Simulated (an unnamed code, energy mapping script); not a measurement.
# SrCoO2 in a distorted infinite layer structure: exchange couplings from total energies

Aim: the exchange couplings of SrCoO2 in a distorted infinite layer structure from the energies of a few collinear orders, and the ordering temperature that they give.

Method: PBE with U = 5.6 eV on Co d, ortho-atomic projectors; plane waves, U on orthogonalised atomic orbitals unless named otherwise, collinear spin, no spin–orbit coupling, in the unnamed code.

### 1. The structure

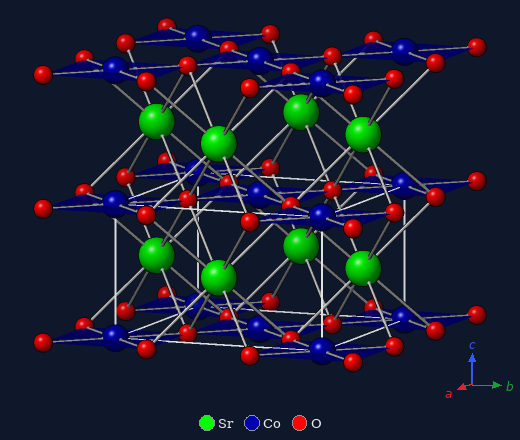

The cell as given, slightly off an axis (strontium green, cobalt blue, oxygen red). 1×1×2 cells are drawn. This picture shows the conventional cell, with its axes. Some periodic images of atoms are drawn too.

This cell was built for the study (infinite layer prototype, lattice guessed from radii), not taken from an experiment; the compound need not form in this structure.

The cell was relaxed beforehand in the unnamed code under PBEsol with U = 3.5 eV on Co d, ortho-atomic projectors, from parallel moments.

A Hubbard U penalises fractional filling of the shell. It raises the cost of virtual hops to the neighbours, so couplings that rest on such hops usually weaken.

### 2. One set of occupation matrices for all orders

A corrected shell can settle in several orbital fillings. One parallel run, with an occupation width a fifth wider than the orders use, therefore is to supply the occupation matrices. All orders start from them.

Input file input.yaml:

```yaml
crystal:
  lattice:
    - [3.937063853, 0.037176496, 0.0]
    - [0.037176496, 3.937063853, 0.0]
    - [0.0, 0.0, 3.415201044]
  atoms:
    - { symbol: Sr, position: [0.5, 0.5, 0.5] }
    - { symbol: Co, position: [0.0, 0.0, 0.0], spin: 3.0 }
    - { symbol: O, position: [0.5, 0.0, 0.0] }
    - { symbol: O, position: [0.0, 0.5, 0.0] }
magnetization:
  spin_polarized: true
kpoints:
  mp_grid: { grid: [10, 10, 11] }
hamiltonian:
  xc: pbe
  hubbard:
    sites: [{ species: Co, l: d, u_eff: 5.6 }]
    projectors: ortho-atomic
scf:
  occupations: { method: fermi_dirac, width: 0.06 }
output:
  eigenvalues: true
```

Launch:

```sh
$ dft run input.yaml --threads 4 --pin off --max-ram 8192MiB --backend cpu --events-out ev --progress --plain --runs-dir out
```

Numbers of over 12 decimals in the logs are rounded to 6 here.

The program printed:

```text
Engine: dft, aarch64-unknown-linux-gnu
Pseudopotentials: kind: paw
Pseudopotential: Sr, paw, valence charge 10, recommended cutoff 420 eV (normal), Sr.paw
Pseudopotential: Co, paw, valence charge 17, recommended cutoff 420 eV (normal), Co.paw
Pseudopotential: O, paw, valence charge 6, recommended cutoff 420 eV (normal), O.paw
Functional definition: PBE
  parameter kappa = 0.804
  parameter beta = 0.066725
  exchange = pbe_x(kappa = kappa, mu = beta*pi^2/3)
  correlation = pbe_c(beta = beta)
Crystal: 4 atoms, lattice volume = 52.933 Å³
Basis set: ecut = 420 eV, 1051 PW (Γ)
Bands: 26, of which v1, the nominal top of the filled ones, is band 20 counted from 1 (19 counted from 0)
Symmetry: 8 space group operations
Space group: Cmmm (ITA 65), of the structure as read, at distance tolerance 3.8e-5 Å
Magnetic group: BNS 65.481 (UNI 579), of the structure as read, at distance tolerance 3.8e-5 Å
k-points: 186 of 1100
Non-local potential: Sr, projectors of the file, l = 0: 3, l = 1: 2, l = 2: 2
Non-local potential: Co, projectors of the file, l = 0: 3, l = 1: 2, l = 2: 3, l = 3: 1
Non-local potential: O, projectors of the file, l = 0: 2, l = 1: 2, l = 2: 1
PAW form: soft (Blöchl's): semilocal exchange-correlation on the pseudo side does not see the compensation charge
PAW one-centre angular grid: Sr, 110 points (default); XC on 64 Gauss nodes
PAW one-centre angular grid: Co, 590 points (default); XC on 64 Gauss nodes
PAW one-centre angular grid: O, 110 points (default); XC on 64 Gauss nodes
Initial density: superposition of atomic densities (chi_scale 0.1, normalization cell, long waves kept (reshape's long-wave potential 0.00 eV rms))
Starting moments: Σ|m| = 3 μB on 1 of 4 sites
Initial wavefunctions: pseudopotential atomic-orbital guess
Functional: x = pbe(κ = 0.804, μ = 0.219515), c = pbe(β = 0.066725)
SCF iter   1: F=—  HF=-9804.424338 eV  |F-HF|=—  |Δ(HF+E_count)|=         —  Δρ=1.19e-1 (↑4.37e-2 ↓1.19e-1)  dr2=9.46e0  dr2_m=1.06e0  M=2.419 μB ∫|m|=2.517 μB  β_m=0.30  ethr=3.10e-3  ⟨swp⟩=7.0  Hψ=49968  notcnv=0
preconditioner: auto → Kerker (q_TF=auto, 2.593 Å⁻¹)  [metal: Δε(μ)=0.003 eV  Ē_g=13.064 eV  σ=0.060 eV  W_gap=0.01  n_scr=18 (ndim 8)  ℏωp=27.5 eV  f_vac=0.000  D(μ)=2.34/eV (n_scr^D=18)]
spin=Collinear: Kerker preconditioning applied to the charge; magnetization (m = ρ↑ − ρ↓) channel mixes plain (no charge-response kernel on spin).
SCF iter   2: F=—  HF=-9803.802644 eV  |F-HF|=—  |Δ(HF+E_count)|=   6.22e-1  Δρ=4.97e-2 (↑1.95e-2 ↓4.97e-2)  dr2=1.10e0  dr2_m=2.69e-1  M=2.718 μB ∫|m|=2.931 μB  β_m=1.00  ethr=3.10e-3  ⟨swp⟩=2.7  Hψ=22376  notcnv=0  defer=375
[...]
SCF 1 converged in 24 iterations: F = -9805.356081 eV  dr2 = 6.67e-8
[...]
Symmetry: 4 space group operations
k-points: 306 of 1100
[...]
Starting moments: Σ|m| = 3 μB on 1 of 4 sites; this step starts from the density that it was given
[...]
spin=Collinear: Kerker preconditioning applied to the charge; magnetization (m = ρ↑ − ρ↓) channel mixes plain (no charge-response kernel on spin).
[...]
an SCF along what the orbitals of the run's state read of its open shells (or to have them read: on a GPU, or by another smearing), with 4 of the crystal's symmetry operations given up (306 k-points in place of 186), reached no lower state that the run goes on to. This is no proof of a minimum
[...]
spin=Collinear: Kerker preconditioning applied to the charge; magnetization (m = ρ↑ − ρ↓) channel mixes plain (no charge-response kernel on spin).
[...]
an SCF along what the orbitals of the run's state read of its open shells (or to have them read: on a GPU, or by another smearing), with 4 of the crystal's symmetry operations given up (306 k-points in place of 186), reached no lower state that the run goes on to. This is no proof of a minimum
SCF converged after 24 iterations
Magnetization: 2.9642 μB (20.9821 up, 18.0179 down)
Absolute magnetization: 2.9929 μB (∫|ρ↑−ρ↓|, with the PAW one-centre terms)
Spin contamination: 0.0200 ħ² per cell (⟨S²⟩ above its minimum at these occupations)
Per-site moments (μB) at R_I (Å): [(-0.00107304, 1.074985), (2.485942, 0.812056), (0.111407, 0.812056), (0.111407, 0.812056)]
Free energy (F): -9805.356081 eV
Harris-Foulkes:  -9805.356081 eV  (|F-HF|=2.23e-9)
Internal energy: -9805.352453 eV  (E = F + TS)
E sigma→0 (E₀):  -9805.354267 eV
Entropy (-TS):   -0.003628 eV (-0.907 meV/atom)
Fermi energy:    11.720437 eV
--- Per-component energies (eV) ---
  E_band       = -425.616302
  E_kinetic    = 1044.243094
  E_local      = -5066.265245  (includes V_loc(G=0)·N_el)
  E_nonlocal   = 760.176162
  E_hartree    = 2004.840995
  E_xc         = -479.440561
  E_vxc        = -554.868191  (∫ρ·V_xc dr)
  E_hubbard    = 1.163837  (on-site DFT+U / exact-exchange correction)
  E_vhub       = -18.037459  (the Hubbard potential's part of the band-sum identity)
  E_paw        = -4527.167712  (= ΣΔE_a)
  E_vpaw       = -600.553154  (= ΣTr[D̂ρ^β])
  E_aug_tail   = 0.005037  (compensation charges beyond the density's cutoff)
  E_ewald      = -3542.908060
  E_smearing   = -0.003628  (= −TS)
  E_closure    = 0.000000  (closes the sum)
  Σ components = -9805.356081   (vs F -9805.356081, Δ=0.00e0)
--- Band table (eV; the first three rows and the last of 372) ---
  k-point 0 ↑: bands = [... 16 lower, 6.7344, 8.4448, 9.0483, 9.2725, 9.4302, 11.8491, 15.3223, 16.3785, ... 2 higher]
  k-point 1 ↑: bands = [... 16 lower, 6.7008, 8.2307, 8.9049, 9.2229, 9.3858, 12.0660, 15.5727, 16.6113, ... 2 higher]
  k-point 2 ↑: bands = [... 16 lower, 6.6035, 7.7312, 8.5507, 9.1051, 9.2808, 12.5998, 16.2784, 17.2138, ... 2 higher]
  k-point 185 ↓: bands = [... 16 lower, 9.8293, 10.0858, 11.5477, 13.9232, 14.0648, 15.5959, 17.4229, 17.6244, ... 2 higher]
Occupation matrices written to <dir>
```

Elapsed: 88 s, on 4 threads of Arm Neoverse V1, shared host; peak memory 2.2 GiB; 5.7 min of CPU time.

This step gave:

```yaml
final_state: ferromagnetic
electrons_in_the_corrected_shells: 7.273 e
largest_moment: 2.486 μB
```

### 3. Run 1 (parallel; cell A, 8 atoms)

The parallel order is the zero of energy for this cell and mesh.

Input file input.yaml:

```yaml
crystal:
  lattice:
    - [-3.937063853, -0.037176496, 0.0]
    - [-0.037176496, -3.937063853, -3.415201044]
    - [-0.037176496, -3.937063853, 3.415201044]
  atoms:
    - { symbol: Sr, position: [0.5, 0.0, 0.5] }
    - { symbol: Sr, position: [0.5, 0.5, 0.0] }
    - { symbol: Co, position: [0.0, 0.5, 0.5], spin: 3.0 }
    - { symbol: Co, position: [0.0, 0.0, 0.0], spin: 3.0 }
    - { symbol: O, position: [0.5, 0.5, 0.5] }
    - { symbol: O, position: [0.5, 0.0, 0.0] }
    - { symbol: O, position: [0.0, 0.25, 0.25] }
    - { symbol: O, position: [0.0, 0.75, 0.75] }
magnetization:
  spin_polarized: true
kpoints:
  mp_grid: { grid: [10, 8, 8] }
hamiltonian:
  xc: pbe
  hubbard:
    sites:
      - { species: Co, l: d, u_eff: 5.6 }
      - { site: 2, l: d, u_eff: 5.6, starting_ns: [{ spin: up, occupation_matrix: co2_major }, { spin: down, occupation_matrix: co2_minor }] }
      - { site: 3, l: d, u_eff: 5.6, starting_ns: [{ spin: up, occupation_matrix: co2_major }, { spin: down, occupation_matrix: co2_minor }] }
    projectors: ortho-atomic
    occupation_matrices:
      co2_major:
        matrix:
          - [0.969, 0.0, 0.0, 0.0, 0.003]
          - [0.0, 0.998, 0.001, 0.0, 0.0]
          - [0.0, 0.001, 0.998, 0.0, 0.0]
          - [0.0, 0.0, 0.0, 0.988, 0.0]
          - [0.003, 0.0, 0.0, 0.0, 0.998]
      co2_minor:
        matrix:
          - [0.718, 0.0, 0.0, 0.0, -0.385]
          - [0.0, 0.524, -0.467, 0.0, 0.0]
          - [0.0, -0.467, 0.524, 0.0, 0.0]
          - [0.0, 0.0, 0.0, 0.237, 0.0]
          - [-0.385, 0.0, 0.0, 0.0, 0.32]
scf:
  occupations: { method: fermi_dirac, width: 0.05 }
output:
  eigenvalues: true
```

The program printed:

```text
[...]
Crystal: 8 atoms, lattice volume = 105.865 Å³
Basis set: ecut = 420 eV, 2083 PW (Γ)
Bands: 51, of which v1, the nominal top of the filled ones, is band 39 counted from 1 (38 counted from 0)
Symmetry: 8 space group operations
[...]
k-points: 186 of 640
[...]
Starting moments: Σ|m| = 6 μB on 2 of 8 sites
[...]
SCF iter   1: F=—  HF=-19611.281868 eV  |F-HF|=—  |Δ(HF+E_count)|=         —  Δρ=8.12e-2 (↑4.11e-2 ↓8.12e-2)  dr2=8.47e0  dr2_m=9.98e-1  M=5.601 μB ∫|m|=5.616 μB  β_m=0.30  ethr=3.10e-3  ⟨swp⟩=8.5  Hψ=87127  notcnv=0  defer=73
[...]
SCF iter  17: F=-19610.712005 eV  HF=-19610.712005 eV  |F-HF|=1.51e-8  |Δ(HF+E_count)|=   1.34e-7  Δρ=5.12e-6 (↑2.36e-6 ↓5.12e-6)  dr2=2.11e-8  dr2_m=4.54e-9  M=5.930 μB ∫|m|=5.990 μB  ethr=1.28e-10  ⟨swp⟩=10.0  Hψ=77784  notcnv=0
SCF 1 converged in 17 iterations: F = -19610.712005 eV  dr2 = 2.11e-8
[...]
SCF converged after 17 iterations
Magnetization: 5.9295 μB (41.9648 up, 36.0352 down)
Absolute magnetization: 5.9875 μB (∫|ρ↑−ρ↓|, with the PAW one-centre terms)
[...]
Per-site moments (μB) at R_I (Å): [(-0.00113403, 1.074985), (-0.00113403, 1.074985), (2.486329, 0.812056), (2.486329, 0.812056), (0.111780, 0.812056), (0.111780, 0.812056), (0.111760, 0.812056), (0.111760, 0.812056)]
Free energy (F): -19610.712005 eV
[...]
Internal energy: -19610.707205 eV  (E = F + TS)
E sigma→0 (E₀):  -19610.709605 eV
Entropy (-TS):   -0.004800 eV (-0.600 meV/atom)
Fermi energy:    11.722154 eV
[...]
--- Specified on-site occupations, and those of the state reported ---
  electrons in the specified blocks: 14.5480 specified, 14.5469 found
  site 3 (l=d) ↓: largest change of an orbital's occupation 0.0009; electrons 2.3230 specified, 2.3227 found; spectral distance 0.0003
[...]
site 3 (l=d) ↑: largest change of an orbital's occupation 0.0006; electrons 4.9510 specified, 4.9507 found; spectral distance 0.0004
[...]
--- Band table (eV; the first three rows and the last of 372) ---
  k-point 0 ↑: bands = [... 35 lower, 8.4455, 8.5316, 8.7529, 8.9846, 9.0490, 9.2733, 9.4309, 11.8499, ... 8 higher]
  k-point 1 ↑: bands = [... 35 lower, 8.3763, 8.5503, 8.5977, 8.9798, 9.0435, 9.2207, 9.3826, 12.0505, ... 8 higher]
  k-point 2 ↑: bands = [... 35 lower, 8.2292, 8.4154, 8.7026, 8.8173, 9.0783, 9.1229, 9.2967, 12.5656, ... 8 higher]
  k-point 185 ↓: bands = [... 35 lower, 9.8328, 13.1446, 13.4308, 13.4687, 13.6894, 14.1825, 14.4137, 15.5864, ... 8 higher]
Occupation matrices written to <dir>
```

It took 55 s on 4 threads; peak memory 1.6 GiB.

Spin moment in the sphere by atom:

```tsv
atom	spin moment in the sphere (μB)
Sr1	0.00
Sr2	0.00
Co3	2.49
Co4	2.49
O5	0.11
O6	0.11
O7	0.11
O8	0.11
```

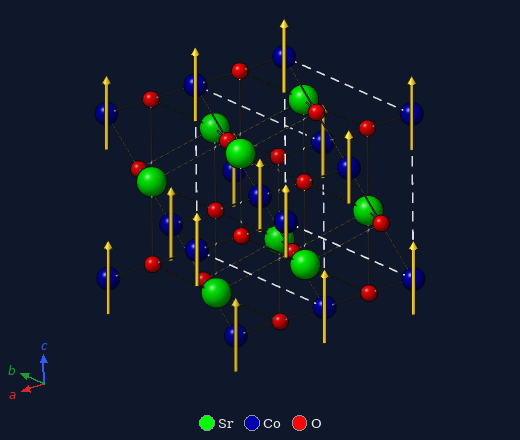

Spin moment in the sphere as arrows, the longest 2.49 μB. Up and down stand for the sign. Arrows give size and sign along the axis of quantisation, drawn up and down the page. 2×1×1 cells are drawn. Some periodic images of atoms are drawn too.

The run ends ferromagnetic.

### 4. Run 2 (compensated +−; cell A, 8 atoms)

This order reverses 2 of the 2 neighbours at 3.42 Å, 2 of the 4 neighbours at 3.94 Å and 4 of the 8 neighbours at 5.21 Å, counted for an average magnetic atom.

Edit input.yaml of step 3 so:

```diff
@@ -9,3 +9,3 @@
     - { symbol: Co, position: [0.0, 0.5, 0.5], spin: 3.0 }
-    - { symbol: Co, position: [0.0, 0.0, 0.0], spin: 3.0 }
+    - { symbol: Co, position: [0.0, 0.0, 0.0], spin: -3.0 }
     - { symbol: O, position: [0.5, 0.5, 0.5] }
@@ -24,3 +24,3 @@
       - { site: 2, l: d, u_eff: 5.6, starting_ns: [{ spin: up, occupation_matrix: co2_major }, { spin: down, occupation_matrix: co2_minor }] }
-      - { site: 3, l: d, u_eff: 5.6, starting_ns: [{ spin: up, occupation_matrix: co2_major }, { spin: down, occupation_matrix: co2_minor }] }
+      - { site: 3, l: d, u_eff: 5.6, starting_ns: [{ spin: up, occupation_matrix: co2_minor }, { spin: down, occupation_matrix: co2_major }] }
     projectors: ortho-atomic
```

The program printed:

```text
[...]
Crystal: 8 atoms, lattice volume = 105.865 Å³
Basis set: ecut = 420 eV, 2083 PW (Γ)
Bands: 51, of which v1, the nominal top of the filled ones, is band 39 counted from 1 (38 counted from 0)
Symmetry: 4 space group operations
[...]
k-points: 186 of 640
[...]
Starting moments: Σ|m| = 6 μB on 2 of 8 sites
Starting magnetic order: antiferromagnet; a translation exchanges its spin sublattices: spin-degenerate at every k-point
[...]
SCF iter   1: F=—  HF=-19611.417463 eV  |F-HF|=—  |Δ(HF+E_count)|=         —  Δρ=6.35e-2 (↑6.35e-2 ↓6.35e-2)  dr2=8.18e0  dr2_m=9.79e-1  M=0.000 μB ∫|m|=5.442 μB  β_m=0.30  ethr=3.10e-3  ⟨swp⟩=8.1  Hψ=43513  notcnv=0  defer=76
[...]
spin=Collinear: Resta preconditioning applied to the charge; magnetization (m = ρ↑ − ρ↓) channel mixes plain (no charge-response kernel on spin).
SCF iter   2: F=—  HF=-19610.624418 eV  |F-HF|=—  |Δ(HF+E_count)|=   7.93e-1  Δρ=3.59e-2 (↑3.59e-2 ↓3.59e-2)  dr2=1.93e0  dr2_m=5.60e-1  M=0.000 μB ∫|m|=5.698 μB  β_m=1.00  ethr=3.10e-3  ⟨swp⟩=3.0  Hψ=18188  notcnv=0  defer=634
[...]
SCF iter  21: F=-19610.849920 eV  HF=-19610.849920 eV  |F-HF|=1.89e-9  |Δ(HF+E_count)|=   2.14e-8  Δρ=1.32e-6 (↑1.32e-6 ↓1.32e-6)  dr2=6.58e-9  dr2_m=4.28e-10  M=0.000 μB ∫|m|=5.709 μB  ethr=1.28e-10  ⟨swp⟩=9.9  Hψ=40854  notcnv=0
SCF 1 converged in 21 iterations: F = -19610.849920 eV  dr2 = 6.58e-9
[...]
SCF converged after 21 iterations
Magnetization: 0.0000 μB (39.0000 up, 39.0000 down)
Absolute magnetization: 5.7068 μB (∫|ρ↑−ρ↓|, with the PAW one-centre terms)
[...]
Per-site moments (μB) at R_I (Å): [(2.7790106104863817e-16, 1.074985), (-2.7790106104863817e-16, 1.074985), (2.454493, 0.812056), (-2.454493, 0.812056), (0.101324, 0.812056), (-0.101324, 0.812056), (7.154973066635834e-17, 0.812056), (-7.740349285979072e-17, 0.812056)]
Free energy (F): -19610.849920 eV
[...]
Internal energy: -19610.849892 eV  (E = F + TS)
E sigma→0 (E₀):  -19610.849906 eV
Entropy (-TS):   -0.000028 eV (-0.003 meV/atom)
Fermi energy:    11.163206 eV
[...]
--- Specified on-site occupations, and those of the state reported ---
  electrons in the specified blocks: 14.5480 specified, 14.5895 found
[...]
--- Band table (eV; the first three rows and the last of 372) ---
  k-point 0 ↑: bands = [... 35 lower, 8.8238, 9.1213, 9.3635, 9.5284, 11.8033, 13.0245, 13.4794, 13.6169, ... 8 higher]
  k-point 1 ↑: bands = [... 35 lower, 8.8600, 9.0491, 9.3171, 9.4713, 11.9751, 13.0017, 13.4723, 13.6091, ... 8 higher]
  k-point 2 ↑: bands = [... 35 lower, 8.8736, 8.9140, 9.2336, 9.3703, 12.3658, 12.9814, 13.4710, 13.6496, ... 8 higher]
  k-point 185 ↓: bands = [... 35 lower, 8.8371, 9.5671, 9.7309, 10.3317, 13.4761, 13.8542, 14.3226, 14.7260, ... 8 higher]
Occupation matrices written to <dir>
```

Elapsed: 34 s, on 4 threads; peak memory 1.6 GiB.

Spin moment in the sphere by atom:

```tsv
atom	spin moment in the sphere (μB)
Sr1	0.00
Sr2	0.00
Co3	2.45
Co4	-2.45
O5	0.10
O6	-0.10
O7	0.00
O8	0.00
```

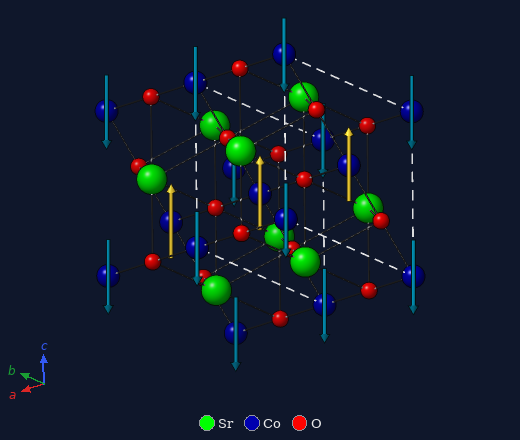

Spin moment in the sphere as arrows, the longest 2.45 μB. Up and down stand for the sign. Arrows give size and sign along the axis of quantisation, drawn up and down the page. The two directions have two colours. 2×1×1 cells are drawn. Some periodic images of atoms are drawn too.

The run ends antiferromagnetic, 70.15 meV a magnetic atom below the parallel order of its cell.

### 5. Run 3 (parallel; cell B, 8 atoms)

A new cell needs its own zero of energy.

This run holds the same structure in another cell (a 3.937 → 3.415 Å, b 5.212 → 3.937 Å, c 5.212 → 7.874 Å, α 81.9 → 91.1°, β 89.2 → 90.0°, γ 89.2 → 90.0°).

Input file input.yaml:

```yaml
crystal:
  lattice:
    - [0.0, 0.0, -3.415201044]
    - [3.937063853, 0.037176496, 0.0]
    - [-0.074352992, -7.874127706, 0.0]
  atoms:
    - { symbol: Sr, position: [0.5, 0.5, 0.25] }
    - { symbol: Sr, position: [0.5, 0.5, 0.75] }
    - { symbol: Co, position: [0.0, 0.0, 0.5], spin: 3.0 }
    - { symbol: Co, position: [0.0, 0.0, 0.0], spin: 3.0 }
    - { symbol: O, position: [0.0, 0.5, 0.5] }
    - { symbol: O, position: [0.0, 0.5, 0.0] }
    - { symbol: O, position: [0.0, 0.0, 0.25] }
    - { symbol: O, position: [0.0, 0.0, 0.75] }
magnetization:
  spin_polarized: true
kpoints:
  mp_grid: { grid: [11, 10, 5] }
hamiltonian:
  xc: pbe
  hubbard:
    sites:
      - { species: Co, l: d, u_eff: 5.6 }
      - { site: 2, l: d, u_eff: 5.6, starting_ns: [{ spin: up, occupation_matrix: co2_major }, { spin: down, occupation_matrix: co2_minor }] }
      - { site: 3, l: d, u_eff: 5.6, starting_ns: [{ spin: up, occupation_matrix: co2_major }, { spin: down, occupation_matrix: co2_minor }] }
    projectors: ortho-atomic
    occupation_matrices:
      co2_major:
        matrix:
          - [0.969, 0.0, 0.0, 0.0, 0.003]
          - [0.0, 0.998, 0.001, 0.0, 0.0]
          - [0.0, 0.001, 0.998, 0.0, 0.0]
          - [0.0, 0.0, 0.0, 0.988, 0.0]
          - [0.003, 0.0, 0.0, 0.0, 0.998]
      co2_minor:
        matrix:
          - [0.718, 0.0, 0.0, 0.0, -0.385]
          - [0.0, 0.524, -0.467, 0.0, 0.0]
          - [0.0, -0.467, 0.524, 0.0, 0.0]
          - [0.0, 0.0, 0.0, 0.237, 0.0]
          - [-0.385, 0.0, 0.0, 0.0, 0.32]
scf:
  occupations: { method: fermi_dirac, width: 0.05 }
output:
  eigenvalues: true
```

The program printed:

```text
[...]
Crystal: 8 atoms, lattice volume = 105.865 Å³
Basis set: ecut = 420 eV, 2095 PW (Γ)
Bands: 51, of which v1, the nominal top of the filled ones, is band 39 counted from 1 (38 counted from 0)
Symmetry: 8 space group operations
[...]
k-points: 156 of 550
[...]
Starting moments: Σ|m| = 6 μB on 2 of 8 sites
[...]
k-point 0 ↑: bands = [... 35 lower, 8.2831, 8.4453, 9.0488, 9.2730, 9.3577, 9.4306, 9.5117, 11.8489, ... 8 higher]
  k-point 1 ↑: bands = [... 35 lower, 8.3106, 8.4489, 9.0562, 9.1582, 9.3552, 9.3763, 9.4512, 12.0943, ... 8 higher]
  k-point 2 ↑: bands = [... 35 lower, 8.4000, 8.4789, 8.8164, 9.1351, 9.2986, 9.3510, 9.3532, 12.7128, ... 8 higher]
  k-point 155 ↓: bands = [... 35 lower, 9.6256, 12.2153, 12.8015, 13.7114, 13.8097, 14.0566, 14.0785, 14.3376, ... 8 higher]
Occupation matrices written to <dir>
[key lines of the parts left out:]
SCF converged after 17 iterations
Magnetization: 5.9318 μB (41.9659 up, 36.0341 down)
Free energy (F): -19610.711020 eV
Fermi energy:    11.718557 eV
```

It took 44 s on 4 threads; peak memory 1.4 GiB; 2.8 min of CPU time.

The run ends ferromagnetic. For each magnetic atom its energy differs from the parallel run of the first cell by 0.63 meV, an error that one common reference would have brought in.

(Continued in part 2 of 2.)

[Logs and program files are shortened in this print: banners, set-up blocks, solver, clock and traceback lines can be left out without a mark of their own.]

[Logs are printed without paths, hosts, clocks, repeated set-up lines and the standing remarks that a program may print on its own settings, such as how far it seeks lower states.]

[Hosts, paths, dates, database ids (printed as entryN), source tags and the programs' standing remarks are cut or masked in the printed files.]

[Where a cell is said to come from a database of computed structures, the database is the Materials Project.]
